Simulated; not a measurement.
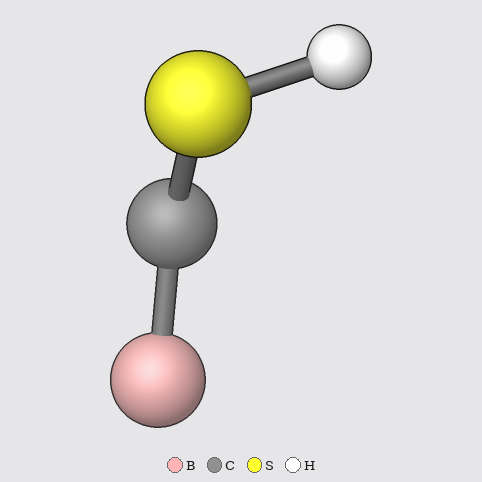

Rendered structure (ball-and-stick style).

The geometry was computed by an optimisation with PBE0-D4/def2-TZVP. No frequency run is at hand to confirm it as a minimum.

What does the picture show?

It has 4 atoms: 1 carbon, 1 hydrogen, 1 boron and 1 sulfur (CHBS). This geometry has C1 symmetry. Coordination: 1 C bent; 1 S bent.

More results for the same structure follow; atom numbers are the same in all pictures, views and colours differ.

### Electronic properties

No frequency run is at hand to confirm it as a minimum. Level of theory: RKS PBE0-D4/def2-TZVPP.

What is the HOMO energy (Kohn–Sham orbital)?

Answer. −6.51 eV.

Give the HOMO–LUMO gap at this level.

Answer. 2.30 eV.

### Dipole moment

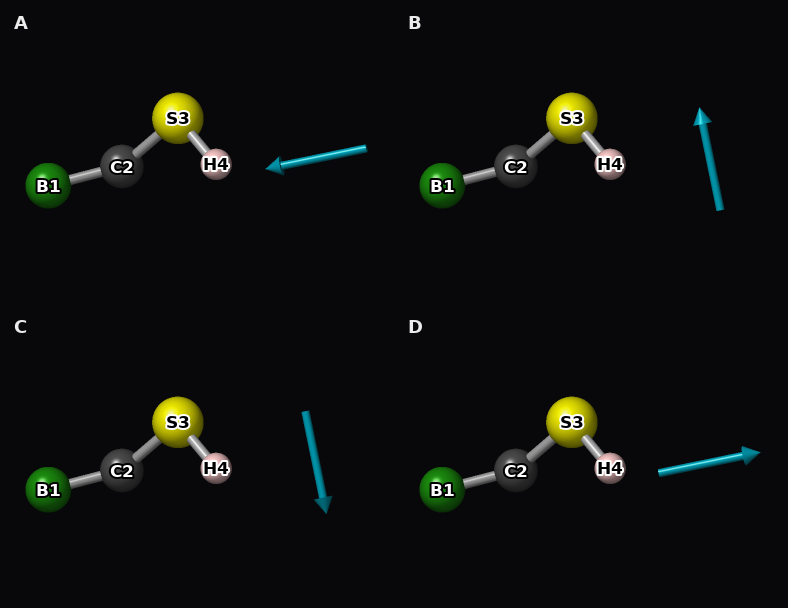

The same molecule four times, each with an arrow. No frequency run is at hand to confirm it as a minimum. Properties computed with RKS PBE0-D4/def2-TZVP.

Which arrow points along the dipole moment, from the negative to the positive end?

Answer. D. The dipole moment is 3.39 D; it points from the side of B1 to the side of H4 (the outermost atoms at the two ends).

### Charges

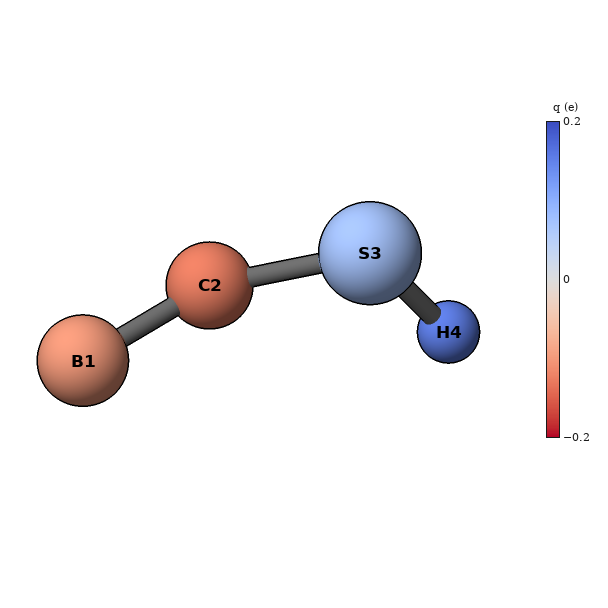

Atoms are coloured by their Mulliken charges. No frequency run is at hand to confirm it as a minimum. Method: RKS PBE0-D4/def2-TZVP.

List the Mulliken charges.

```json
{"atom": "B1", "value (e)": "−0.10"}
{"atom": "C2", "value (e)": "−0.12"}
{"atom": "S3", "value (e)": "0.07"}
{"atom": "H4", "value (e)": "0.15"}
```

Mulliken values depend strongly on the basis set and can even reverse the polarity of a bond.

Wall time of the runs with 4 atoms in the input: PBE0-D4/def2-TZVPP, 0.85 s; PBE0-D4/def2-TZVP, 8.5 s. They ran on 2 threads of Arm Neoverse V2. Launch command: `dft run in.yaml --threads 2 --pin off --events-out ev --progress --plain --max-ram 4352MiB`. The times give a sense of scale, and aren't a controlled comparison. The hosts were shared with other jobs. The program was a development build.
